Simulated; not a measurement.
# States layer by layer in 1T-ZrS₂ monolayer

The density of states of 1T-ZrS₂ monolayer, projected onto the atoms of each layer (r²SCAN-D4, 18 × 18 k-points in the plane). Symbols along the top name the layers, the dashed line is the valence edge. The brightest or darkest 1 % of values share one colour.

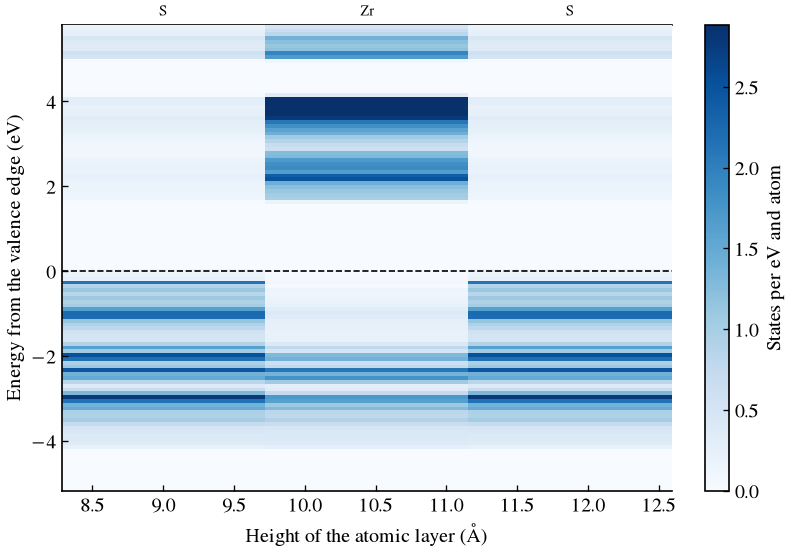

On this mesh of k-points the gap is 1.57 eV, and no layer has states in it. In the top 1 eV of the valence band the S layers at 9.0 and 11.9 Å have the most states per atom (1.04 per eV), in the lowest 1 eV of the conduction band the Zr layer at 10.4 Å (1.35).

Unless a measurement is named, the values are calculated.

The run (SCF, bands and DOS, r2SCAN-D4, ZrS2, 3 atoms, k-mesh 18×18×1, cutoff 500 eV) took 20 s on 4 threads of Arm Neoverse V2, shared host.
